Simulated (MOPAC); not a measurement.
## Run report: AgBr, energy and gradient calculation

The run: energy and gradient calculation of AgBr. Method and program: PM6, closed shell (MOPAC 23.2.5).

The geometry comes from this level: PBE0-D4/def2-TZVP.

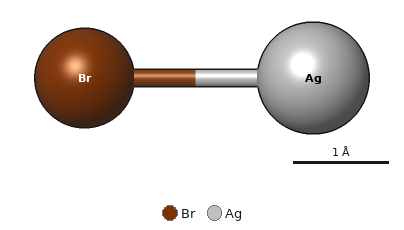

Fig. 1: The input geometry (ball-and-stick view, seen at a tilt). Sticks mark near contacts. Bond lengths as drawn: Ag–Br 2.41 Å.

**The input (calc.mop)**
```
PM6 1SCF BONDS GRADIENTS DISP AUX(PRECISION=6) THREADS=1
AgBr, PM6

Br     1.040000 1    -0.393400 1     0.519100 1
Ag    -1.010500 1     0.333200 1    -0.515000 1
```

Hardware: 1 thread of AMD EPYC (Zen 4), 64 GiB of memory available, shared host.

Launched with:
```bash
mopac calc.mop
```

**Log**
```
MOPAC v23.2.5
PM6 CALCULATION RESULTS

 *  PM6        - The PM6 Hamiltonian to be used
 *  1SCF       - DO 1 SCF AND THEN STOP
 *  THREADS=1  - MULTI-THREADING NOT USED
 *  AUX        - OUTPUT AUXILIARY INFORMATION
 *  GRADIENTS  - ALL GRADIENTS TO BE PRINTED
 *  DISP       - PRINT DISPERSION AND HYDROGEN BOND ENERGIES
 *  BONDS      - FINAL BOND-ORDER MATRIX TO BE PRINTED
PM6 1SCF BONDS GRADIENTS DISP AUX(PRECISION=6) THREADS=1
 AgBr, PM6

   ATOM   CHEMICAL          X               Y               Z
  NUMBER   SYMBOL      (ANGSTROMS)     (ANGSTROMS)     (ANGSTROMS)

     1      Br          1.04000000  *  -0.39340000  *   0.51910000  *
     2      Ag         -1.01050000  *   0.33320000  *  -0.51500000  *

          CARTESIAN COORDINATES

    NO.       ATOM           X           Y           Z

     1        Br          1.0400     -0.3934      0.5191
     2        Ag         -1.0105      0.3332     -0.5150

           Empirical Formula: Br Ag  =     2 atoms

      MOLECULAR POINT GROUP   :   C*v

      RHF CALCULATION, NO. OF DOUBLY OCCUPIED LEVELS = 9

 -------------------------------------------------------------------------------
 PM6 1SCF BONDS GRADIENTS DISP AUX(PRECISION=6) THREADS=1
 AgBr, PM6

     1SCF WAS SPECIFIED, SO BFGS WAS NOT USED
     SCF FIELD WAS ACHIEVED

                              PM6 CALCULATION

          FINAL HEAT OF FORMATION =         35.82891 KCAL/MOL =     149.90816 KJ/MOL

          TOTAL ENERGY            =     -10895.25194 KCAL/MOL = ELECTRONIC ENERGY + CORE-CORE REPULSION
          ENERGY OF ATOMS         =      10931.08085 KCAL/MOL
                              SUM =         35.82891 KCAL/MOL
          DISPERSION ENERGY       =          0.00000 KCAL/MOL
                              SUM =         35.82891 KCAL/MOL = FINAL HEAT OF FORMATION

          TOTAL ENERGY            =       -472.46284 EV
          ELECTRONIC ENERGY       =       -746.39664 EV
          CORE-CORE REPULSION     =        273.93380 EV
          COSMO AREA              =         85.29 SQUARE ANGSTROMS
          COSMO VOLUME            =         68.30 CUBIC ANGSTROMS

          GRADIENT NORM           =         36.84354          =       26.05231 PER ATOM
          IONIZATION POTENTIAL    =          8.818986 EV
          HOMO LUMO ENERGIES (EV) =         -8.819 -2.625
          NO. OF FILLED LEVELS    =          9
          MOLECULAR WEIGHT        =        187.7720         POINT GROUP:  C*v

          MOLECULAR DIMENSIONS (Angstroms)

            Atom       Atom       Distance
           Ag     2   Br     1     2.40871
           Ag     2   Br     1     0.00000
           Br     1   Ag     2     0.00000

          SCF CALCULATIONS        =          1

          WALL-CLOCK TIME         =      0.008 SECONDS
          COMPUTATION TIME        =      0.006 SECONDS

          LARGEST ATOMIC GRADIENTS

          Atom     Label                     Cartesian Gradients           Cartesian Coordinates       |Gradient|
                                           X          Y          Z        X          Y          Z

             1      Br                  22.177     -7.860     11.185    1.04000   -0.39340    0.51910     26.052

       FINAL  POINT  AND  DERIVATIVES

   PARAMETER     ATOM    TYPE            VALUE        GRADIENT
      1          1 Br    CARTESIAN X     1.040000     22.177499  KCAL/ANGSTROM
      2          1 Br    CARTESIAN Y    -0.393400     -7.859782  KCAL/ANGSTROM
      3          1 Br    CARTESIAN Z     0.519100     11.185055  KCAL/ANGSTROM
      4          2 Ag    CARTESIAN X    -1.010500    -22.177499  KCAL/ANGSTROM
      5          2 Ag    CARTESIAN Y     0.333200      7.859782  KCAL/ANGSTROM
      6          2 Ag    CARTESIAN Z    -0.515000    -11.185055  KCAL/ANGSTROM

   ATOM   CHEMICAL          X               Y               Z
  NUMBER   SYMBOL      (ANGSTROMS)     (ANGSTROMS)     (ANGSTROMS)

     1      Br          1.04000000  *  -0.39340000  *   0.51910000  *
     2      Ag         -1.01050000  *   0.33320000  *  -0.51500000  *

                             CARTESIAN COORDINATES

   1   Br        1.040000000    -0.393400000     0.519100000
   2   Ag       -1.010500000     0.333200000    -0.515000000

           Empirical Formula: Br Ag  =     2 atoms

      MOLECULAR POINT GROUP   :   C*v

                  EIGENVALUES
 -28.46611 -11.79291 -10.81395 -10.81395  -8.88869  -8.88869  -8.88004  -8.88004
  -8.81899  -2.62515   1.88470   1.88470   1.97917 115.01025 115.11266 115.11266
 115.58218 115.58218

              NET ATOMIC CHARGES AND DIPOLE CONTRIBUTIONS

  ATOM NO.   TYPE          CHARGE      No. of ELECS.   s-Pop       p-Pop       d-Pop
    1         Br          -0.471678        7.4717     1.98332     5.48733     0.00103
    2         Ag           0.471678       10.5283     0.51024     0.02597     9.99211
 DIPOLE           X         Y         Z       TOTAL
 POINT-CHG.    -4.646     1.646    -2.343     5.457
 HYBRID         0.204    -0.072     0.103     0.240
 SUM           -4.441     1.574    -2.240     5.217

          ATOMIC ORBITAL ELECTRON POPULATIONS

     Atom    s        px        py        pz      x^2-y^2     xz        z^2       yz        xy
    1 Br   1.98332   1.63733   1.94786   1.90214   0.00028   0.00034   0.00011   0.00007   0.00023
    2 Ag   0.51024   0.01008   0.00778   0.00812   1.99764   1.99687   1.99958   1.99959   1.99843

          BONDING CONTRIBUTION OF EACH M.O.

  0.0824  1.4300  0.0294  0.0294  0.0005  0.0005  0.0000  0.0000  0.0367 -1.4709
 -0.0297 -0.0297 -0.0771 -0.0011 -0.0002 -0.0002 -0.0000 -0.0000

            (VALENCIES)   BOND ORDERS

     1 Br     (0.804)     2 Ag 0.804

     2 Ag     (0.804)     1 Br 0.804

 *                    *
 * JOB ENDED NORMALLY *
 *                    *

 TOTAL JOB TIME:             0.01 SECONDS

 == MOPAC DONE ==
```

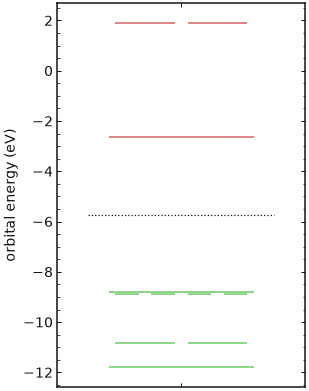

Fig. 2: Orbital energies near the frontier; the dotted line parts filled from empty levels, and levels within 0.02 eV of each other stand side by side. Highest filled −8.82 eV, lowest empty −2.63 eV, 6.19 eV apart.

**Key numbers**

```csv
quantity,value
outcome,converged
total energy,−17.362689 hartree
dispersion energy,0.000000 hartree
heat of formation,35.83 kcal/mol
basis functions,18
largest force,1.130 eV/Å
HOMO,−8.82 eV
LUMO,−2.62 eV
dipole moment,5.22 D
peak memory,0.07 GiB
```

**Remarks**

MOPAC's energies along a path are heats of formation.
